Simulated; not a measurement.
## BH₂ClOF₂: molecular dynamics (part 3 of 4)

The same run, continued: BH₂ClOF₂; RKS r2SCAN-D4/def2-SVP. It belongs to a series of runs on one base structure; here: dynamics from the highest image of the converged band.

Geometry of the input (Å):
```
B  0.0522  -0.3034  -0.0591
Cl -0.0394  0.1780  2.1025
F  1.1725  0.2338  -0.5087
F  -1.1180  0.0281  -0.5990
O  0.1572  -1.7259  0.3617
H  -0.6642  -2.2008  0.1538
H  0.0891  -1.2394  1.5094
```

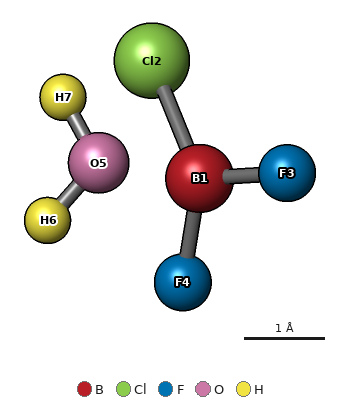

Figure 1. The geometry at step 68 of the log (ball-and-stick view, seen at a tilt; atoms are numbered from 1 in the order of the input).

## Trajectory as extended XYZ, continued
```
7
Properties=species:S:1:pos:R:3:forces:R:3 step=10 time_fs=5.0 energy=-20701.80110 temperature=66.5
B     0.0622   -0.2928   -0.0480   -1.3705   0.0826  -0.0752
Cl   -0.0392    0.1747    2.1105   -0.0480   0.1015  -0.1296
F     1.1595    0.2210   -0.5171    0.8995   0.4143  -0.2539
F    -1.1174    0.0324   -0.6145    0.4324  -0.1726   0.3407
O     0.1651   -1.7130    0.3653   -0.1372  -0.4480   0.2772
H    -0.6428   -2.2206    0.1726    0.0591   0.1423  -0.1089
H     0.0626   -1.2634    1.4838    0.1646  -0.1200  -0.0503
7
Properties=species:S:1:pos:R:3:forces:R:3 step=14 time_fs=7.0 energy=-20701.80158 temperature=67.3
B     0.0590   -0.2882   -0.0441   -1.2953   0.2180  -0.0376
Cl   -0.0392    0.1736    2.1135   -0.0610   0.1272  -0.2158
F     1.1569    0.2171   -0.5213    0.9286   0.4391  -0.2497
F    -1.1158    0.0336   -0.6197    0.3685  -0.1877   0.3625
O     0.1682   -1.7091    0.3678   -0.2768  -0.6303   0.3101
H    -0.6371   -2.2244    0.1728    0.1411   0.1933  -0.1010
H     0.0611   -1.2799    1.4708    0.1949  -0.1596  -0.0685
7
Properties=species:S:1:pos:R:3:forces:R:3 step=17 time_fs=8.5 energy=-20701.81118 temperature=82.1
B     0.0536   -0.2843   -0.0412   -0.9711   0.3644   0.0198
Cl   -0.0393    0.1728    2.1157   -0.0695   0.1457  -0.2963
F     1.1562    0.2148   -0.5247    0.8007   0.3913  -0.1921
F    -1.1141    0.0343   -0.6231    0.2273  -0.1822   0.3299
O     0.1701   -1.7072    0.3701   -0.1774  -0.5998   0.3374
H    -0.6296   -2.2226    0.1703   -0.0084   0.0739  -0.1243
H     0.0648   -1.2962    1.4594    0.1985  -0.1933  -0.0744
7
Properties=species:S:1:pos:R:3:forces:R:3 step=20 time_fs=10.0 energy=-20701.82421 temperature=102.2
B     0.0462   -0.2796   -0.0382   -0.4789   0.5264   0.1169
Cl   -0.0394    0.1722    2.1176   -0.0769   0.1690  -0.3894
F     1.1565    0.2129   -0.5284    0.5825   0.3059  -0.1027
F    -1.1121    0.0347   -0.6261    0.0212  -0.1637   0.2588
O     0.1718   -1.7060    0.3729   -0.0462  -0.5316   0.3201
H    -0.6223   -2.2193    0.1652   -0.1839  -0.0755  -0.1384
H     0.0728   -1.3167    1.4465    0.1823  -0.2305  -0.0653
7
Properties=species:S:1:pos:R:3:forces:R:3 step=24 time_fs=12.0 energy=-20701.84249 temperature=130.5
B     0.0352   -0.2716   -0.0339    0.2873   0.7191   0.3260
Cl   -0.0396    0.1714    2.1198   -0.0849   0.2140  -0.5297
F     1.1577    0.2109   -0.5334    0.2373   0.1743   0.0320
F    -1.1095    0.0350   -0.6298   -0.3076  -0.1253   0.1226
O     0.1738   -1.7057    0.3773   -0.1148  -0.6063   0.1179
H    -0.6186   -2.2174    0.1540   -0.1446  -0.1019  -0.0649
H     0.0893   -1.3518    1.4272    0.1275  -0.2740  -0.0040
7
Properties=species:S:1:pos:R:3:forces:R:3 step=27 time_fs=13.5 energy=-20701.85422 temperature=148.6
B     0.0274   -0.2641   -0.0299    0.8199   0.8119   0.5367
Cl   -0.0398    0.1710    2.1211   -0.0896   0.2565  -0.6441
F     1.1590    0.2096   -0.5371   -0.0030   0.0887   0.1241
F    -1.1080    0.0351   -0.6323   -0.5408  -0.0956   0.0165
O     0.1752   -1.7063    0.3808   -0.3082  -0.7719  -0.1834
H    -0.6193   -2.2184    0.1438    0.0548  -0.0072   0.0492
H     0.1050   -1.3849    1.4125    0.0669  -0.2824   0.1009
7
Properties=species:S:1:pos:R:3:forces:R:3 step=31 time_fs=15.5 energy=-20701.86966 temperature=172.6
B     0.0196   -0.2514   -0.0229    1.3082   0.8301   0.8390
Cl   -0.0402    0.1707    2.1222   -0.0927   0.3103  -0.8025
F     1.1608    0.2081   -0.5419   -0.2385   0.0168   0.2208
F    -1.1069    0.0350   -0.6357   -0.7375  -0.0725  -0.0731
O     0.1764   -1.7089    0.3849   -0.4036  -0.8863  -0.6240
H    -0.6182   -2.2198    0.1322    0.1796   0.0383   0.1527
H     0.1279   -1.4383    1.3970   -0.0155  -0.2367   0.2872
7
Properties=species:S:1:pos:R:3:forces:R:3 step=34 time_fs=17.0 energy=-20701.88871 temperature=202.1
B     0.0168   -0.2400   -0.0157    1.4282   0.7533   1.0281
Cl   -0.0405    0.1707    2.1225   -0.0902   0.3392  -0.9187
F     1.1617    0.2070   -0.5452   -0.3323   0.0019   0.2734
F    -1.1070    0.0348   -0.6383   -0.7448  -0.0745  -0.0640
O     0.1767   -1.7122    0.3871   -0.2516  -0.7915  -0.7892
H    -0.6133   -2.2202    0.1270    0.0483  -0.0602   0.1325
H     0.1449   -1.4844    1.3920   -0.0577  -0.1684   0.3380
7
Properties=species:S:1:pos:R:3:forces:R:3 step=37 time_fs=18.5 energy=-20701.91536 temperature=243.3
B     0.0168   -0.2270   -0.0064    1.3141   0.6075   1.1437
Cl   -0.0409    0.1709    2.1222   -0.0817   0.3585  -1.0278
F     1.1624    0.2059   -0.5481   -0.3541   0.0194   0.3120
F    -1.1080    0.0346   -0.6409   -0.6144  -0.0919   0.0276
O     0.1767   -1.7165    0.3883   -0.0288  -0.6154  -0.6989
H    -0.6075   -2.2219    0.1246   -0.1572  -0.1889   0.0550
H     0.1607   -1.5341    1.3940   -0.0779  -0.0893   0.1885
7
Properties=species:S:1:pos:R:3:forces:R:3 step=41 time_fs=20.5 energy=-20701.95410 temperature=303.1
B     0.0207   -0.2080    0.0095    0.8534   0.3558   1.1588
Cl   -0.0415    0.1716    2.1208   -0.0620   0.3866  -1.1639
F     1.1626    0.2044   -0.5515   -0.2922   0.0785   0.3483
F    -1.1103    0.0341   -0.6444   -0.2620  -0.1289   0.2662
O     0.1765   -1.7236    0.3884    0.0441  -0.5400  -0.3618
H    -0.6051   -2.2303    0.1230   -0.1957  -0.1756  -0.0079
H     0.1792   -1.6030    1.4014   -0.0856   0.0238  -0.2396
7
Properties=species:S:1:pos:R:3:forces:R:3 step=44 time_fs=22.0 energy=-20701.97951 temperature=342.4
B     0.0258   -0.1928    0.0241    0.3739   0.1719   1.0766
Cl   -0.0421    0.1723    2.1189   -0.0440   0.4235  -1.2661
F     1.1624    0.2035   -0.5536   -0.2080   0.1321   0.3729
F    -1.1124    0.0335   -0.6467    0.0769  -0.1580   0.5025
O     0.1765   -1.7298    0.3879   -0.1103  -0.6658  -0.2209
H    -0.6079   -2.2410    0.1219   -0.0075  -0.0066   0.0047
H     0.1909   -1.6544    1.4021   -0.0810   0.1029  -0.4698
7
Properties=species:S:1:pos:R:3:forces:R:3 step=47 time_fs=23.5 energy=-20702.00175 temperature=376.8
B     0.0316   -0.1772    0.0409   -0.1172   0.0170   0.9293
Cl   -0.0426    0.1733    2.1162   -0.0257   0.4742  -1.3705
F     1.1619    0.2026   -0.5553   -0.1255   0.1795   0.4082
F    -1.1145    0.0328   -0.6484    0.4223  -0.1807   0.7577
O     0.1763   -1.7369    0.3871   -0.2518  -0.7950  -0.3234
H    -0.6109   -2.2518    0.1207    0.1572   0.1505   0.0054
H     0.2009   -1.7036    1.3931   -0.0594   0.1546  -0.4067
7
Properties=species:S:1:pos:R:3:forces:R:3 step=51 time_fs=25.5 energy=-20702.02461 temperature=412.2
B     0.0388   -0.1565    0.0661   -0.6508  -0.1577   0.6373
Cl   -0.0433    0.1751    2.1114   -0.0016   0.5413  -1.4957
F     1.1610    0.2019   -0.5568   -0.0670   0.2218   0.4961
F    -1.1164    0.0315   -0.6492    0.8202  -0.1894   1.0881
O     0.1755   -1.7480    0.3852   -0.1780  -0.7283  -0.7730
H    -0.6102   -2.2614    0.1191    0.0747   0.1534  -0.0936
H     0.2124   -1.7640    1.3696    0.0025   0.1589   0.1408
7
Properties=species:S:1:pos:R:3:forces:R:3 step=54 time_fs=27.0 energy=-20702.03453 temperature=427.7
B     0.0428   -0.1413    0.0865   -0.8950  -0.2927   0.3456
Cl   -0.0439    0.1768    2.1067    0.0154   0.5778  -1.5552
F     1.1603    0.2016   -0.5572   -0.0830   0.2389   0.6045
F    -1.1168    0.0303   -0.6485    1.0352  -0.1725   1.3063
O     0.1747   -1.7575    0.3826    0.0322  -0.5204  -0.9811
H    -0.6077   -2.2648    0.1157   -0.1512   0.0391  -0.2070
H     0.2210   -1.8054    1.3541    0.0464   0.1297   0.4869
7
Properties=species:S:1:pos:R:3:forces:R:3 step=58 time_fs=29.0 energy=-20702.05388 temperature=457.5
B     0.0453   -0.1220    0.1147   -0.9859  -0.4947  -0.1245
Cl   -0.0446    0.1797    2.0989    0.0328   0.6107  -1.5627
F     1.1592    0.2016   -0.5567   -0.1818   0.2494   0.8015
F    -1.1154    0.0284   -0.6451    1.1859  -0.1192   1.5339
O     0.1736   -1.7712    0.3772    0.1920  -0.3593  -0.5919
H    -0.6097   -2.2681    0.1042   -0.2670  -0.0091  -0.2404
H     0.2339   -1.8562    1.3481    0.0240   0.1221   0.1842
7
Properties=species:S:1:pos:R:3:forces:R:3 step=61 time_fs=30.5 energy=-20702.06956 temperature=481.8
B     0.0450   -0.1086    0.1357   -0.8965  -0.6418  -0.5065
Cl   -0.0451    0.1823    2.0920    0.0384   0.6312  -1.5144
F     1.1581    0.2020   -0.5553   -0.2933   0.2509   0.9705
F    -1.1129    0.0268   -0.6406    1.1966  -0.0661   1.6465
O     0.1731   -1.7821    0.3722    0.0890  -0.4188  -0.1441
H    -0.6174   -2.2706    0.0897   -0.0834   0.1045  -0.1281
H     0.2442   -1.8912    1.3489   -0.0508   0.1402  -0.3238
7
Properties=species:S:1:pos:R:3:forces:R:3 step=64 time_fs=32.0 energy=-20702.08488 temperature=505.6
B     0.0428   -0.0965    0.1556   -0.7023  -0.7582  -0.8770
Cl   -0.0456    0.1852    2.0842    0.0355   0.6504  -1.4272
F     1.1566    0.2026   -0.5528   -0.4119   0.2477   1.1362
F    -1.1090    0.0251   -0.6342    1.1262  -0.0127   1.7033
O     0.1727   -1.7936    0.3669   -0.0746  -0.4678  -0.0148
H    -0.6268   -2.2708    0.0725    0.1455   0.2202   0.0181
H     0.2534   -1.9233    1.3433   -0.1183   0.1204  -0.5387
7
Properties=species:S:1:pos:R:3:forces:R:3 step=68 time_fs=34.0 energy=-20702.11583 temperature=553.3
B     0.0378   -0.0828    0.1793   -0.3339  -0.8493  -1.2935
Cl   -0.0462    0.1898    2.0724    0.0199   0.6690  -1.2571
F     1.1540    0.2039   -0.5474   -0.5407   0.2400   1.3184
F    -1.1018    0.0228   -0.6226    0.9154   0.0497   1.6838
O     0.1720   -1.8098    0.3597   -0.0897  -0.2671  -0.4496
H    -0.6347   -2.2641    0.0503    0.1601   0.1732   0.0975
H     0.2617   -1.9625    1.3196   -0.1311  -0.0155  -0.0995
7
Properties=species:S:1:pos:R:3:forces:R:3 step=71 time_fs=35.5 energy=-20702.13930 temperature=589.7
B     0.0333   -0.0745    0.1942   -0.0127  -0.8860  -1.5094
Cl   -0.0467    0.1937    2.0626    0.0029   0.6740  -1.0865
F     1.1513    0.2052   -0.5416   -0.5873   0.2370   1.4031
F    -1.0951    0.0212   -0.6116    0.6716   0.0902   1.5892
O     0.1714   -1.8224    0.3537    0.0940   0.0249  -0.8511
H    -0.6368   -2.2546    0.0359   -0.0662   0.0037   0.0459
H     0.2647   -1.9920    1.2984   -0.1024  -0.1438   0.4088
7
Properties=species:S:1:pos:R:3:forces:R:3 step=75 time_fs=37.5 energy=-20702.17760 temperature=649.0
B     0.0272   -0.0662    0.2093    0.4290  -0.9269  -1.6181
Cl   -0.0473    0.1996    2.0486   -0.0205   0.6693  -0.8055
F     1.1467    0.2073   -0.5314   -0.5509   0.2434   1.4209
F    -1.0851    0.0192   -0.5943    0.2323   0.1401   1.3440
O     0.1708   -1.8392    0.3440    0.3159   0.1810  -0.6781
H    -0.6425   -2.2424    0.0180   -0.2825  -0.1561  -0.0104
H     0.2651   -2.0361    1.2832   -0.1234  -0.1509   0.3470
7
Properties=species:S:1:pos:R:3:forces:R:3 step=78 time_fs=39.0 energy=-20702.21135 temperature=701.1
B     0.0236   -0.0621    0.2168    0.7423  -0.9527  -1.5376
Cl   -0.0477    0.2044    2.0375   -0.0350   0.6582  -0.5704
F     1.1425    0.2093   -0.5218   -0.4356   0.2564   1.3512
F    -1.0773    0.0179   -0.5795   -0.1764   0.1729   1.0694
O     0.1708   -1.8515    0.3355    0.2146  -0.0109  -0.1829
H    -0.6531   -2.2366    0.0045   -0.1319  -0.1100   0.0597
H     0.2624   -2.0728    1.2803   -0.1780  -0.0139  -0.1895
7
Properties=species:S:1:pos:R:3:forces:R:3 step=81 time_fs=40.5 energy=-20702.23944 temperature=744.6
B     0.0215   -0.0600    0.2213    1.0101  -0.9591  -1.3113
Cl   -0.0482    0.2097    2.0260   -0.0446   0.6377  -0.3333
F     1.1378    0.2115   -0.5107   -0.2377   0.2743   1.2056
F    -1.0697    0.0167   -0.5634   -0.6329   0.1962   0.7297
O     0.1710   -1.8638    0.3268   -0.0609  -0.2643   0.0822
H    -0.6663   -2.2331   -0.0076    0.1550  -0.0002   0.1608
H     0.2559   -2.1098    1.2737   -0.1889   0.1155  -0.5337
7
Properties=species:S:1:pos:R:3:forces:R:3 step=85 time_fs=42.5 energy=-20702.27430 temperature=798.4
B     0.0219   -0.0601    0.2234    1.2299  -0.9278  -0.8172
Cl   -0.0489    0.2173    2.0104   -0.0468   0.5921  -0.0299
F     1.1312    0.2150   -0.4938    0.1607   0.3060   0.8936
F    -1.0607    0.0156   -0.5408   -1.2560   0.2047   0.2219
O     0.1712   -1.8808    0.3154   -0.2776  -0.3253  -0.1828
H    -0.6784   -2.2284   -0.0185    0.2768   0.0395   0.1391
H     0.2413   -2.1555    1.2487   -0.0872   0.1107  -0.2247
7
Properties=species:S:1:pos:R:3:forces:R:3 step=88 time_fs=44.0 energy=-20702.28864 temperature=820.6
B     0.0250   -0.0623    0.2229    1.2275  -0.8915  -0.3606
Cl   -0.0495    0.2235    1.9987   -0.0388   0.5454   0.1910
F     1.1264    0.2180   -0.4799    0.5599   0.3403   0.5764
F    -1.0556    0.0150   -0.5235   -1.6698   0.1927  -0.1504
O     0.1710   -1.8940    0.3065   -0.1664  -0.1532  -0.5484
H    -0.6811   -2.2240   -0.0233    0.0571  -0.0404  -0.0264
H     0.2280   -2.1870    1.2236    0.0305   0.0068   0.3186
7
Properties=species:S:1:pos:R:3:forces:R:3 step=92 time_fs=46.0 energy=-20702.28855 temperature=820.6
B     0.0329   -0.0681    0.2213    0.9165  -0.8677   0.2423
Cl   -0.0502    0.2322    1.9833   -0.0166   0.4745   0.4926
F     1.1211    0.2226   -0.4605    1.2019   0.4076   0.0650
F    -1.0518    0.0145   -0.5007   -2.0413   0.1549  -0.5551
O     0.1703   -1.9120    0.2935    0.0759  -0.0571  -0.4747
H    -0.6840   -2.2199   -0.0312   -0.2602  -0.1341  -0.2345
H     0.2115   -2.2288    1.2011    0.1238   0.0219   0.4644
7
Properties=species:S:1:pos:R:3:forces:R:3 step=95 time_fs=47.5 energy=-20702.28335 temperature=812.4
B     0.0410   -0.0745    0.2205    0.4569  -0.8750   0.6021
Cl   -0.0508    0.2390    1.9720    0.0059   0.4192   0.7311
F     1.1187    0.2266   -0.4457    1.7080   0.4691  -0.3453
F    -1.0516    0.0144   -0.4843   -2.1281   0.1099  -0.7519
O     0.1699   -1.9256    0.2831   -0.0079  -0.2465  -0.0329
H    -0.6916   -2.2199   -0.0424   -0.1603  -0.0854  -0.2138
H     0.2019   -2.2594    1.1952    0.1256   0.2088   0.0107
7
Properties=species:S:1:pos:R:3:forces:R:3 step=98 time_fs=49.0 energy=-20702.27064 temperature=792.9
B     0.0500   -0.0826    0.2210   -0.1157  -0.8785   0.8181
Cl   -0.0514    0.2462    1.9612    0.0297   0.3624   0.9788
F     1.1182    0.2311   -0.4314    2.1478   0.5204  -0.7234
F    -1.0539    0.0144   -0.4688   -2.0370   0.0467  -0.8503
O     0.1695   -1.9395    0.2725   -0.2844  -0.4326   0.2335
H    -0.7022   -2.2215   -0.0580    0.1562   0.0211  -0.0770
H     0.1951   -2.2856    1.1896    0.1033   0.3605  -0.3796
7
Properties=species:S:1:pos:R:3:forces:R:3 step=102 time_fs=51.0 energy=-20702.25963 temperature=775.9
B     0.0614   -0.0962    0.2241   -0.8231  -0.8112   0.8138
Cl   -0.0522    0.2560    1.9478    0.0576   0.2842   1.3155
F     1.1214    0.2381   -0.4136    2.4623   0.5222  -1.0737
F    -1.0604    0.0144   -0.4496   -1.6886  -0.0694  -0.8595
O     0.1683   -1.9589    0.2589   -0.4407  -0.2777  -0.0222
H    -0.7107   -2.2230   -0.0810    0.3566   0.0703   0.0418
H     0.1893   -2.3089    1.1705    0.0759   0.2816  -0.2157
7
Properties=species:S:1:pos:R:3:forces:R:3 step=105 time_fs=52.5 energy=-20702.25815 temperature=773.5
B     0.0683   -0.1083    0.2283   -1.1415  -0.6710   0.5785
Cl   -0.0527    0.2636    1.9387    0.0726   0.2253   1.5652
F     1.1270    0.2440   -0.4016    2.3993   0.4372  -1.1631
F    -1.0676    0.0144   -0.4363   -1.3266  -0.1751  -0.8125
O     0.1667   -1.9740    0.2487   -0.2036   0.1254  -0.4355
H    -0.7088   -2.2225   -0.0976    0.1442  -0.0086  -0.0039
H     0.1869   -2.3192    1.1506    0.0555   0.0669   0.2714
7
Properties=species:S:1:pos:R:3:forces:R:3 step=108 time_fs=54.0 energy=-20702.25488 temperature=768.5
B     0.0728   -0.1217    0.2336   -1.2084  -0.4527   0.1818
Cl   -0.0532    0.2714    1.9305    0.0819   0.1684   1.8025
F     1.1354    0.2504   -0.3910    2.0712   0.2662  -1.0987
F    -1.0763    0.0142   -0.4240   -0.9402  -0.2866  -0.7509
O     0.1649   -1.9888    0.2379    0.1817   0.4969  -0.5681
H    -0.7041   -2.2222   -0.1144   -0.2016  -0.1243  -0.0936
H     0.1857   -2.3280    1.1361    0.0153  -0.0679   0.5271
7
Properties=species:S:1:pos:R:3:forces:R:3 step=112 time_fs=56.0 energy=-20702.24824 temperature=758.0
B     0.0752   -0.1409    0.2411   -0.9604  -0.0788  -0.4613
Cl   -0.0537    0.2818    1.9213    0.0879   0.0951   2.0703
F     1.1501    0.2594   -0.3787    1.3372  -0.0692  -0.8450
F    -1.0895    0.0133   -0.4089   -0.4571  -0.4278  -0.6797
O     0.1628   -2.0076    0.2224    0.3543   0.6056  -0.1047
H    -0.7045   -2.2262   -0.1397   -0.2828  -0.1726  -0.0416
H     0.1843   -2.3412    1.1322   -0.0791   0.0477   0.0620
7
Properties=species:S:1:pos:R:3:forces:R:3 step=115 time_fs=57.5 energy=-20702.22752 temperature=726.0
B     0.0747   -0.1556    0.2458   -0.6321   0.2355  -0.9051
Cl   -0.0541    0.2897    1.9159    0.0911   0.0356   2.2033
F     1.1629    0.2661   -0.3707    0.6926  -0.3617  -0.6077
F    -1.1001    0.0121   -0.3985   -0.1421  -0.5230  -0.6466
O     0.1618   -2.0207    0.2106    0.1078   0.5505   0.2022
H    -0.7116   -2.2333   -0.1597    0.0225  -0.1084   0.1412
H     0.1815   -2.3503    1.1321   -0.1398   0.1715  -0.3873
7
Properties=species:S:1:pos:R:3:forces:R:3 step=119 time_fs=59.5 energy=-20702.18113 temperature=654.3
B     0.0722   -0.1743    0.2492   -0.1704   0.6749  -1.3001
Cl   -0.0545    0.3003    1.9108    0.0987  -0.0635   2.2502
F     1.1812    0.2743   -0.3609   -0.1285  -0.7458  -0.3268
F    -1.1144    0.0096   -0.3857    0.2119  -0.6342  -0.6334
O     0.1607   -2.0370    0.1952   -0.1900   0.6729   0.0718
H    -0.7192   -2.2461   -0.1812    0.3261  -0.0295   0.2858
H     0.1731   -2.3570    1.1195   -0.1478   0.1252  -0.3476
7
Properties=species:S:1:pos:R:3:forces:R:3 step=122 time_fs=61.0 energy=-20702.14072 temperature=591.8
B     0.0699   -0.1868    0.2487    0.1218   0.9962  -1.4007
Cl   -0.0547    0.3082    1.9085    0.1086  -0.1570   2.1798
F     1.1949    0.2795   -0.3541   -0.6499  -0.9974  -0.1801
F    -1.1249    0.0068   -0.3770    0.4316  -0.7015  -0.6468
O     0.1596   -2.0482    0.1838   -0.0972   0.9357  -0.2464
H    -0.7178   -2.2568   -0.1907    0.1879  -0.0421   0.1881
H     0.1632   -2.3588    1.1016   -0.1027  -0.0339   0.1061
```

Time and hardware: the r2SCAN-D4/def2-SVP dynamics run behind this (7 atoms in its input) took 6.9 min (wall time) on 2 threads of Intel Xeon Platinum 8259CL (Skylake/Cascade Lake), with a peak memory of 0.17 GiB. Launch command: `dft run input.yaml --threads 2 --pin off --max-ram 3072MiB --backend cpu --events-out ev --progress --plain --runs-dir out`. The host was shared, and the program was a development build.
